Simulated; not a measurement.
# BeTe seen along its three axes

BeTe (space group P6₃mc, No. 186); a = 3.992 Å and c = 7.864 Å. Cell and atoms were relaxed with PBEsol.

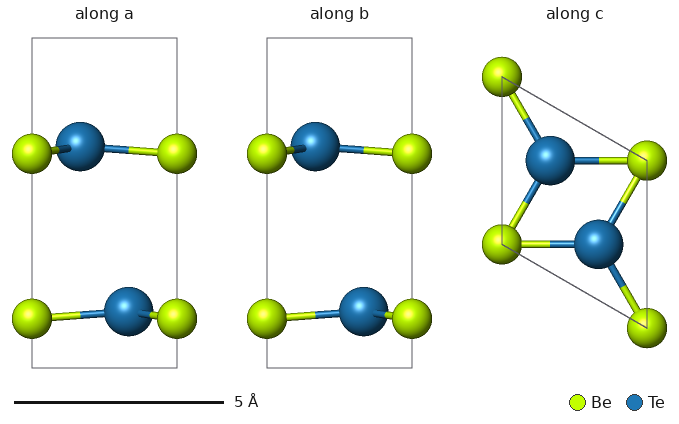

Down c the outline of the cell is a rhombus with angles of 60° and 120°, 3.99 Å on a side. The other two views show the cell's height c = 7.86 Å.

Atoms that lie behind one another merge in such a view: the 10 balls drawn show at 6 places down a, 6 places down b and 6 places down c.

The structure was constructed for the calculation and doesn't come from an experiment.

Measured cost: 5.5 s on 4 threads of Arm Neoverse V1, shared host (cell relaxation, PBEsol, BeTe, 4 atoms, k-mesh 9×9×4, cutoff 420 eV).
